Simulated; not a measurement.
# CH6O3Si: molecular dynamics

The plan is to follow the molecule's vibrations and see whether its bonds hold. The start is relaxed first. Runs: 40 steps of 2.5 fs at constant energy, with velocities drawn for 50 K; 250 steps of 1 fs under a Nosé-Hoover thermostat at 300 K. SMILES of the start: CO[SiH](O)O.

All numbers below are computed with an electronic-structure code (RKS BLYP/STO-3G).

### Step 1. The structure to begin with

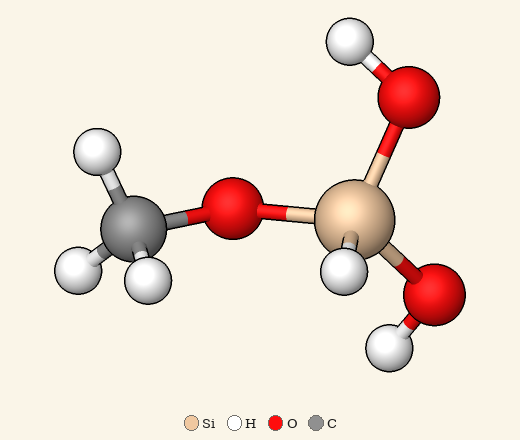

The starting structure, seen from a chosen angle (silicon light orange, hydrogen white, oxygen red, carbon grey).

Coordinates:

```xyz
11

Si    0.0000    0.0000    0.0000
H     0.0000    0.0000    1.4600
O     1.5842    0.0000   -0.5594
H     1.9006   -0.9521   -0.6761
O    -0.7913    1.3709   -0.5594
H    -1.7491    1.1401   -0.7818
O    -0.7913   -1.3709   -0.5594
C    -1.5365   -2.2685    0.2501
H    -1.2251   -2.1576    1.3097
H    -2.6187   -2.0400    0.1571
H    -1.3490   -3.3106   -0.0830
```

### Step 2. Relaxing the start

input.yaml

```yaml
crystal:
  periodic: [false, false, false]
  atoms:
    - { symbol: Si, position_ang: [0.0, 0.0, 0.0] }
    - { symbol: H, position_ang: [0.0, 0.0, 1.46] }
    - { symbol: O, position_ang: [1.5842, 0.0, -0.5594] }
    - { symbol: H, position_ang: [1.9006, -0.9521, -0.6761] }
    - { symbol: O, position_ang: [-0.7913, 1.3709, -0.5594] }
    - { symbol: H, position_ang: [-1.7491, 1.1401, -0.7818] }
    - { symbol: O, position_ang: [-0.7913, -1.3709, -0.5594] }
    - { symbol: C, position_ang: [-1.5365, -2.2685, 0.2501] }
    - { symbol: H, position_ang: [-1.2251, -2.1576, 1.3097] }
    - { symbol: H, position_ang: [-2.6187, -2.04, 0.1571] }
    - { symbol: H, position_ang: [-1.349, -3.3106, -0.083] }
basis:
  gaussian: { orbitals: STO-3G }
hamiltonian:
  xc: blyp
relax:
  f_tol: 0.02
  max_steps: 40
```

On the command line:

```
$ dft run input.yaml --threads 1 --pin off --max-ram 2048MiB --backend cpu --events-out ev --progress --plain --runs-dir out
```

The program printed, shortened:

```text
Warning: RAYON_NUM_THREADS=1 ignored (pool sized by the plan → 1); use --threads N
[...]
Functional definition: BLYP
[...]
505 factors; integrals over basis functions are off by at most 1.2e-5 eV
[...]
mean field -14959.98085256 eV, -549.7691560925 hartree, gradient 6.9e-5 eV, S^2 0.000000; 0 other end points of the search recorded, 0 dependent functions left out
[...]
reference -14959.98111116 eV, -549.7691655956 hartree; 25, 25 occupied and 10, 10 virtual orbitals, 505 factors
relax step   1: F+E_penalty+E_count = -14959.98085256 eV  Δ(F+E_penalty+E_count) = +0.000e0 eV  max|allowed force component| = 2.349e0 eV/Å  Δτ_max = 0.0000 Å  (22 SCF iters, accepted)
[...]
relax step   6: F+E_penalty+E_count = -14960.42811911 eV  Δ(F+E_penalty+E_count) = -2.227e-2 eV  max|allowed force component| = 4.696e-1 eV/Å  Δτ_max = 0.0521 Å  (27 SCF iters, accepted)
[...]
relax step  11: F+E_penalty+E_count = -14960.54770273 eV  Δ(F+E_penalty+E_count) = -9.921e-3 eV  max|allowed force component| = 4.150e-1 eV/Å  Δτ_max = 0.1940 Å  (33 SCF iters, accepted)
[...]
relax step  16: F+E_penalty+E_count = -14960.59503300 eV  Δ(F+E_penalty+E_count) = -8.821e-3 eV  max|allowed force component| = 1.053e-1 eV/Å  Δτ_max = 0.1500 Å  (33 SCF iters, accepted)
[...]
relax step  20: F+E_penalty+E_count = -14960.59992270 eV  Δ(F+E_penalty+E_count) = +3.299e-3 eV  max|allowed force component| = 5.871e-1 eV/Å  Δτ_max = 0.1500 Å  (32 SCF iters, rejected (line search))
relax step  21: F+E_penalty+E_count = -14960.60371684 eV  Δ(F+E_penalty+E_count) = -4.951e-4 eV  max|allowed force component| = 3.391e-1 eV/Å  Δτ_max = 0.0725 Å  (26 SCF iters, accepted)
```

### Step 3. More of the same log: start relaxed

Output, continued:

```text
relax step  22: F+E_penalty+E_count = -14960.60342980 eV  Δ(F+E_penalty+E_count) = +2.870e-4 eV  max|allowed force component| = 2.255e-1 eV/Å  Δτ_max = 0.0750 Å  (27 SCF iters, rejected (line search))
relax step  23: F+E_penalty+E_count = -14960.60749845 eV  Δ(F+E_penalty+E_count) = -3.782e-3 eV  max|allowed force component| = 1.657e-1 eV/Å  Δτ_max = 0.0367 Å  (26 SCF iters, accepted)
relax step  24: F+E_penalty+E_count = -14960.60999462 eV  Δ(F+E_penalty+E_count) = -2.496e-3 eV  max|allowed force component| = 1.149e-1 eV/Å  Δτ_max = 0.0375 Å  (27 SCF iters, accepted)
relax step  25: F+E_penalty+E_count = -14960.61264004 eV  Δ(F+E_penalty+E_count) = -2.645e-3 eV  max|allowed force component| = 1.296e-1 eV/Å  Δτ_max = 0.0541 Å  (26 SCF iters, accepted)
[...]
mean field evaluation 192: about -14960.7066 eV, gradient 1.0e-1 eV
mean field -14960.61462833 eV, -549.7924469224 hartree, gradient 1.3e-5 eV, S^2 0.000000; 0 other end points of the search recorded, 0 dependent functions left out
the calculation of the forces begins
reference -14960.61488706 eV, -549.7924564306 hartree; 25, 25 occupied and 10, 10 virtual orbitals, 505 factors
relax step  26: F+E_penalty+E_count = -14960.61462833 eV  Δ(F+E_penalty+E_count) = -1.988e-3 eV  max|allowed force component| = 2.610e-1 eV/Å  Δτ_max = 0.0825 Å  (27 SCF iters, accepted)
these checks for a lower state are left out or cut short: starts, cluster_reference, orbital_swaps, neighbouring_geometries, increment
506 factors; integrals over basis functions are off by at most 2.7e-5 eV
mean field -14960.61912110 eV, -549.7926120286 hartree, gradient 1.4e-5 eV, S^2 0.000000; 0 other end points of the search recorded, 0 dependent functions left out
the calculation of the forces begins
reference -14960.61937931 eV, -549.7926215178 hartree; 25, 25 occupied and 10, 10 virtual orbitals, 506 factors
relax step  27: F+E_penalty+E_count = -14960.61912110 eV  Δ(F+E_penalty+E_count) = -4.493e-3 eV  max|allowed force component| = 3.625e-2 eV/Å  Δτ_max = 0.0968 Å  (26 SCF iters, accepted)
these checks for a lower state are left out or cut short: starts, cluster_reference, orbital_swaps, neighbouring_geometries, increment
506 factors; integrals over basis functions are off by at most 3.0e-5 eV
mean field -14960.61439045 eV, -549.7924381804 hartree, gradient 1.2e-5 eV, S^2 0.000000; 0 other end points of the search recorded, 0 dependent functions left out
the calculation of the forces begins
reference -14960.61464849 eV, -549.7924476632 hartree; 25, 25 occupied and 10, 10 virtual orbitals, 506 factors
relax step  28: F+E_penalty+E_count = -14960.61439045 eV  Δ(F+E_penalty+E_count) = +4.731e-3 eV  max|allowed force component| = 2.906e-1 eV/Å  Δτ_max = 0.0440 Å  (27 SCF iters, rejected (line search))
these checks for a lower state are left out or cut short: starts, cluster_reference, orbital_swaps, neighbouring_geometries, increment
506 factors; integrals over basis functions are off by at most 2.9e-5 eV
mean field -14960.61964310 eV, -549.7926312117 hartree, gradient 1.3e-5 eV, S^2 0.000000; 0 other end points of the search recorded, 0 dependent functions left out
the calculation of the forces begins
reference -14960.61990106 eV, -549.7926406915 hartree; 25, 25 occupied and 10, 10 virtual orbitals, 506 factors
relax step  29: F+E_penalty+E_count = -14960.61964310 eV  Δ(F+E_penalty+E_count) = -5.220e-4 eV  max|allowed force component| = 2.018e-2 eV/Å  Δτ_max = 0.0220 Å  (27 SCF iters, accepted)
these checks for a lower state are left out or cut short: starts, cluster_reference, orbital_swaps, neighbouring_geometries, increment
506 factors; integrals over basis functions are off by at most 3.6e-5 eV
mean field evaluation 224: about -14960.6198 eV, gradient 1.3e-5 eV
mean field -14960.61977877 eV, -549.7926361976 hartree, gradient 1.4e-5 eV, S^2 0.000000; 0 other end points of the search recorded, 0 dependent functions left out
the calculation of the forces begins
reference -14960.62003583 eV, -549.7926456441 hartree; 25, 25 occupied and 10, 10 virtual orbitals, 506 factors
relax step  30: F+E_penalty+E_count = -14960.61977877 eV  Δ(F+E_penalty+E_count) = -1.357e-4 eV  max|allowed force component| = 2.424e-1 eV/Å  Δτ_max = 0.0926 Å  (27 SCF iters, accepted)
these checks for a lower state are left out or cut short: starts, cluster_reference, orbital_swaps, neighbouring_geometries, increment
506 factors; integrals over basis functions are off by at most 3.4e-5 eV
mean field -14960.62052722 eV, -549.7926637026 hartree, gradient 1.2e-5 eV, S^2 0.000000; 0 other end points of the search recorded, 0 dependent functions left out
the calculation of the forces begins
reference -14960.62078445 eV, -549.7926731556 hartree; 25, 25 occupied and 10, 10 virtual orbitals, 506 factors
relax step  31: F+E_penalty+E_count = -14960.62052722 eV  Δ(F+E_penalty+E_count) = -7.484e-4 eV  max|allowed force component| = 3.640e-2 eV/Å  Δτ_max = 0.0303 Å  (27 SCF iters, accepted)
these checks for a lower state are left out or cut short: starts, cluster_reference, orbital_swaps, neighbouring_geometries, increment
506 factors; integrals over basis functions are off by at most 3.5e-5 eV
mean field -14960.62062397 eV, -549.7926672581 hartree, gradient 1.4e-5 eV, S^2 0.000000; 0 other end points of the search recorded, 0 dependent functions left out
the calculation of the forces begins
reference -14960.62088104 eV, -549.7926767054 hartree; 25, 25 occupied and 10, 10 virtual orbitals, 506 factors
relax step  32: F+E_penalty+E_count = -14960.62062397 eV  Δ(F+E_penalty+E_count) = -9.675e-5 eV  max|allowed force component| = 1.267e-2 eV/Å  Δτ_max = 0.0110 Å  (28 SCF iters, accepted)
506 factors; integrals over basis functions are off by at most 3.5e-5 eV
mean field -14960.62062397 eV, -549.7926672581 hartree, gradient 1.4e-5 eV, S^2 0.000000; 1 other end points of the search recorded, 0 dependent functions left out
the calculation of the forces begins
reference -14960.62088104 eV, -549.7926767054 hartree; 25, 25 occupied and 10, 10 virtual orbitals, 506 factors
Total energy: -14960.62088104 eV, -549.7926767054 hartree
Atom 0 at     0.061785    -0.143240     0.235795 Å, force     0.012670    -0.000861    -0.007396 eV/Å
Atom 1 at     0.137334     0.023804     1.683489 Å, force     0.001973     0.000345     0.001019 eV/Å
Atom 2 at     1.638962     0.143098    -0.402670 Å, force    -0.007996    -0.001298     0.004957 eV/Å
Atom 3 at     1.587947    -0.258398    -1.361076 Å, force    -0.000302     0.000860     0.000970 eV/Å
Atom 4 at    -1.149506     0.991184    -0.247251 Å, force    -0.003419     0.000462     0.003256 eV/Å
Atom 5 at    -1.214466     0.866366    -1.278477 Å, force    -0.000827    -0.000161    -0.003827 eV/Å
Atom 6 at    -0.325247    -1.748961    -0.336682 Å, force    -0.002795     0.001653     0.002457 eV/Å
Atom 7 at    -1.571658    -2.244582     0.295537 Å, force     0.001301    -0.001051    -0.000774 eV/Å
Atom 8 at    -1.498131    -2.347519     1.411737 Å, force    -0.000824     0.001836     0.001428 eV/Å
Atom 9 at    -2.472459    -1.609214     0.079018 Å, force     0.001704     0.001923    -0.000125 eV/Å
Atom 10 at    -1.770760    -3.261236    -0.121620 Å, force    -0.001485    -0.003708    -0.001966 eV/Å
Dipole moment:    -0.156140    -0.110991    -0.209898 e Å
```

It took 76 s on 1 thread of Arm Neoverse V1, shared host; peak memory 0.12 GiB.

Relaxation path, one in 2:

```tsv
step	energy from step 1 (eV)	largest force component (eV/Å)
1	0.0000	2.3492
3	-0.3862	0.4153
5	-0.4250	0.6710
7x	-0.4030	1.6936
9	-0.5041	0.5930
11	-0.5669	0.4150
13x	-0.5898	0.6500
15	-0.6054	0.1322
17x	-0.6123	0.4658
19	-0.6224	0.0281
21	-0.6229	0.3391
23	-0.6266	0.1657
25	-0.6318	0.1296
27	-0.6383	0.0362
29	-0.6388	0.0202
31	-0.6397	0.0364
32	-0.6398	0.0127
```

Step 1 is the start. 6 steps were tried and not accepted (7, 13, 17, 20, 22, 28; marked x where the table lists them).

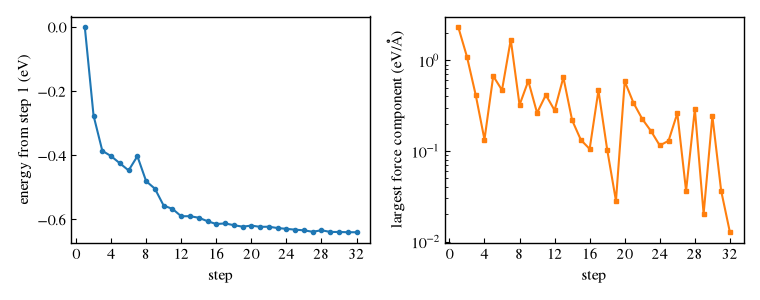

Energy and largest force along the relaxation.

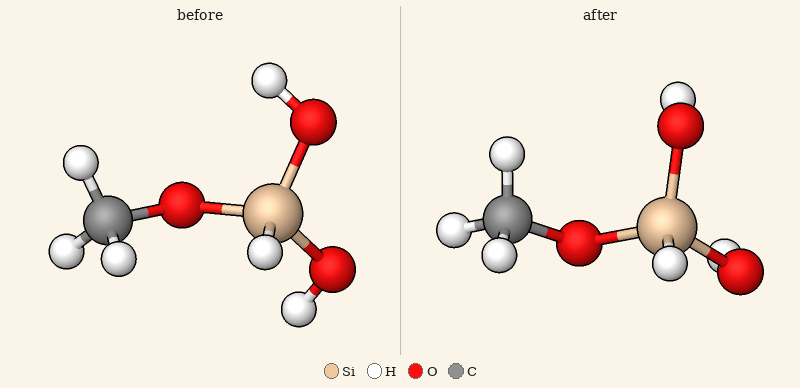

Before and after, at one scale.

After: Bond lengths: Si1–H2 1.459 Å, Si1–O3 1.725 Å, O3–H4 1.040 Å, Si1–O5 1.728 Å, O5–H6 1.041 Å, Si1–O7 1.748 Å, O7–C8 1.483 Å, C8–H9 1.123 Å, C8–H10 1.123 Å, C8–H11 1.117 Å. Angles (14 of 15 angles, heavy atoms first): O3–Si1–O5 115.4°, O3–Si1–O7 103.5°, O5–Si1–O7 110.9°, Si1–O7–C8 110.7°, H2–Si1–O3 107.5°, H2–Si1–O5 103.8°, H2–Si1–O7 116.2°, Si1–O3–H4 103.4°, Si1–O5–H6 104.0°, O7–C8–H9 113.5°, O7–C8–H10 113.8°, O7–C8–H11 107.1°, H9–C8–H10 107.2°, H9–C8–H11 107.4°.

### Step 4. Run 1

40 steps of 2.5 fs at constant energy, with velocities drawn for 50 K, from the relaxed start.

input.yaml

```yaml
crystal:
  periodic: [false, false, false]
  atoms:
    - { symbol: Si, position_ang: [0.061785, -0.14324, 0.235795] }
    - { symbol: H, position_ang: [0.137334, 0.023804, 1.683489] }
    - { symbol: O, position_ang: [1.638962, 0.143098, -0.40267] }
    - { symbol: H, position_ang: [1.587947, -0.258398, -1.361076] }
    - { symbol: O, position_ang: [-1.149506, 0.991184, -0.247251] }
    - { symbol: H, position_ang: [-1.214466, 0.866366, -1.278477] }
    - { symbol: O, position_ang: [-0.325247, -1.748961, -0.336682] }
    - { symbol: C, position_ang: [-1.571658, -2.244582, 0.295537] }
    - { symbol: H, position_ang: [-1.498131, -2.347519, 1.411737] }
    - { symbol: H, position_ang: [-2.472459, -1.609214, 0.079018] }
    - { symbol: H, position_ang: [-1.77076, -3.261236, -0.12162] }
basis:
  gaussian: { orbitals: STO-3G }
hamiltonian:
  xc: blyp
md:
  timestep: 2.5
  n_steps: 40
  ensemble: nve
  temperature: 50.0
  initial_velocities: maxwell_boltzmann
  seed: 431586
```

On the command line:

```
$ dft run input.yaml --threads 1 --pin off --max-ram 2048MiB --backend cpu --events-out ev --progress --plain --runs-dir out
```

The program printed, shortened:

```text
Warning: RAYON_NUM_THREADS=1 ignored (pool sized by the plan → 1); use --threads N
[...]
[... 1 set-up line as earlier in the session ...]
[...]
508 factors; integrals over basis functions are off by at most 1.0e-5 eV
[...]
mean field -14960.62061838 eV, -549.7926670526 hartree, gradient 2.8e-5 eV, S^2 0.000000; 0 other end points of the search recorded, 0 dependent functions left out
[...]
reference -14960.62087207 eV, -549.7926763756 hartree; 25, 25 occupied and 10, 10 virtual orbitals, 508 factors
md step     0: t =     0.00 fs  T =    50.0 K  F+E_penalty+E_count = -14960.62061838 eV  E_kin = 0.058167 eV  conserved = -14960.56245138 eV  (23 SCF iters)
[...]
md step    10: t =    25.00 fs  T =    13.1 K  F+E_penalty+E_count = -14960.55766377 eV  E_kin = 0.015284 eV  conserved = -14960.54237987 eV  (28 SCF iters)
[...]
Atom 1 at     0.171544     0.004936     1.680038 Å, force    -0.020646     0.078925     0.164223 eV/Å
Atom 2 at     1.617796     0.186122    -0.435334 Å, force     0.096250    -0.294943    -0.496352 eV/Å
Atom 3 at     1.551634    -0.216327    -1.405589 Å, force     0.046544     0.192891     0.468296 eV/Å
Atom 4 at    -1.129856     0.989431    -0.239645 Å, force    -0.248534     0.060321    -0.507165 eV/Å
Atom 5 at    -1.146822     0.920616    -1.290061 Å, force     0.015319     0.003846     0.522206 eV/Å
Atom 6 at    -0.308410    -1.794262    -0.276157 Å, force     0.465020     0.564091    -0.125715 eV/Å
Atom 7 at    -1.603422    -2.233572     0.262661 Å, force    -0.535749    -0.665748    -0.787041 eV/Å
Atom 8 at    -1.620909    -2.323767     1.373293 Å, force    -0.041039    -0.051634     0.347472 eV/Å
Atom 9 at    -2.475314    -1.571789    -0.039890 Å, force     0.251703    -0.280449     0.113767 eV/Å
Atom 10 at    -1.781370    -3.274443    -0.179221 Å, force    -0.034265     0.817240     0.450103 eV/Å
Dipole moment:    -0.150998    -0.083961    -0.224141 e Å
```

It took 87 s on 1 thread of Arm Neoverse V1, shared host; peak memory 0.088 GiB.

### Step 5. Frames and traces

The trajectory, every 3 steps (energies from step 0):

```tsv
time (fs)	T (K)	potential energy change (meV/atom)	total energy change (meV/atom)
0.0	50	0.0	0.00
7.5	27	3.9	1.45
15.0	25	4.3	1.71
22.5	16	5.4	1.80
30.0	16	5.9	2.30
37.5	19	4.9	1.58
45.0	31	2.5	0.50
52.5	30	3.0	0.88
60.0	30	3.5	1.44
67.5	24	3.8	1.13
75.0	21	4.8	1.73
82.5	23	4.4	1.47
90.0	28	4.0	1.66
97.5	33	2.8	0.97
100.0	26	4.0	1.51
```

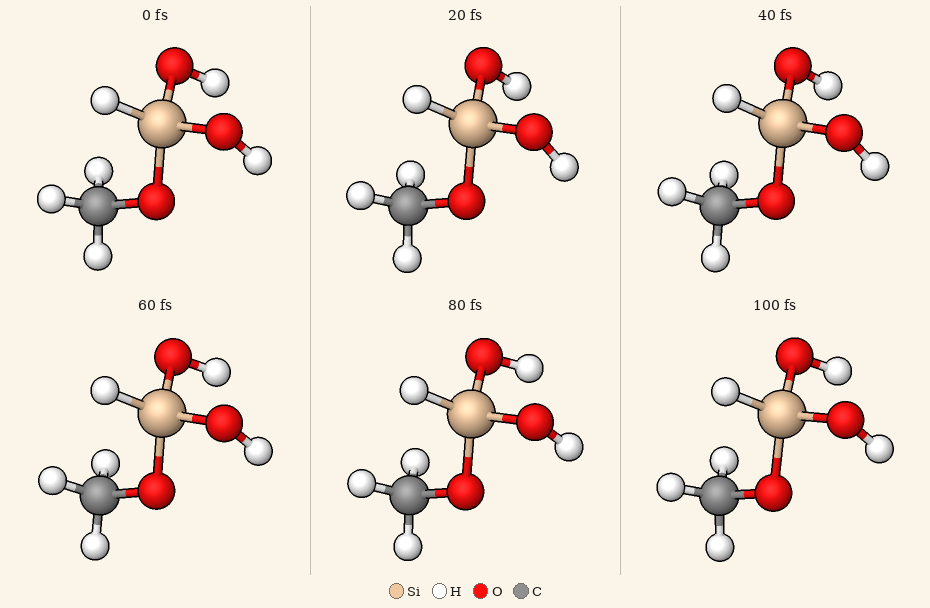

The system at six times, viewed from a free direction. Sticks join atoms within a bonding distance in each frame.

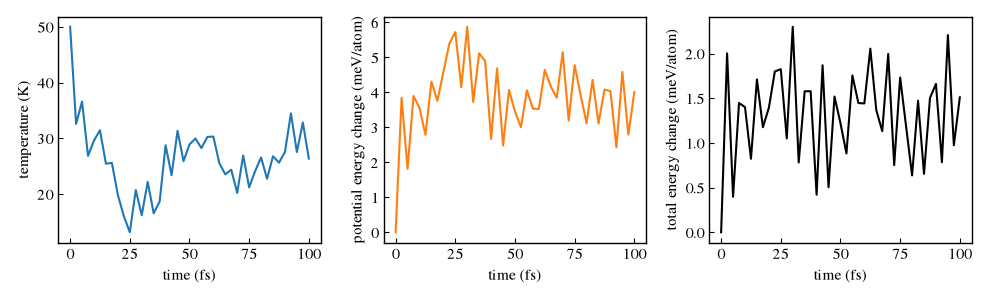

Time series of the run, each on its own scale.

[end of part 1 of 2]
